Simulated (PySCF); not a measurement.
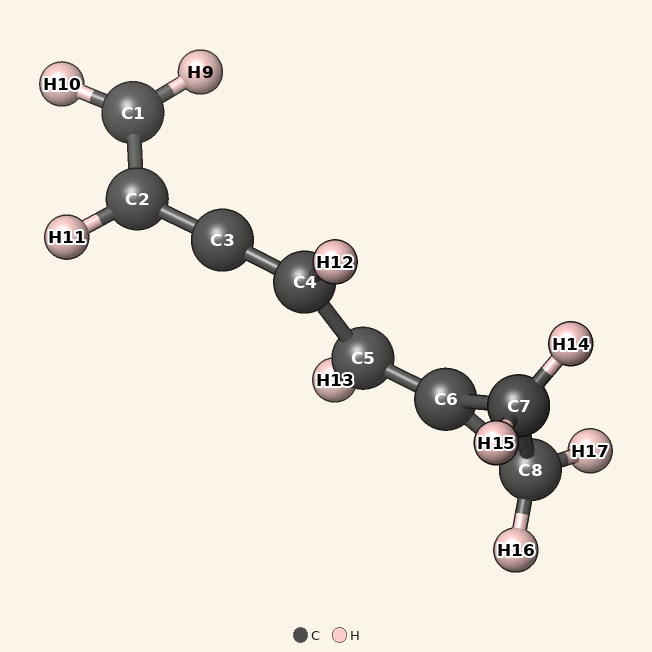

State: neutral, doublet. The computed structure is the end point of a GFN2-xTB optimisation. No frequency run is at hand to confirm it as a minimum. Level of theory: UKS B3LYP, pcH-1 on C H, non-relativistic (PySCF 2.14.0). Fermi-contact and spin-dipolar terms alone, no spin-orbit part.

Question. Which nucleus has the largest dipolar (anisotropic) hyperfine coupling?

Answer. 13C at C1: principal values −54.9, −53.3, 108.2 MHz.

List the isotropic and dipolar parts for the nuclei with the largest dipolar parts, one of each equivalent set.

```
atom  isotope  a_iso (MHz)   dipolar part (MHz)
  C1      13C         62.6  −54.9, −53.3, 108.2
  C3      13C         54.0   −54.2, −38.9, 93.1
  C2      13C        −50.9    −27.5, 10.6, 16.9
 H10       1H        −44.2    −26.9, −0.3, 27.2
  H9       1H        −43.1    −23.4, −1.7, 25.1
  C4      13C        −36.2       −9.8, 2.6, 7.2
 H11       1H         17.1      −5.3, −0.9, 6.2
 H12       1H        102.6      −3.3, −2.5, 5.8
```

Cost: the PySCF run behind this (17 atoms in its input) needed 71 s of wall time on one thread of Arm Neoverse V1, with a peak memory of 0.97 GiB. The host was shared, so the time is rough.
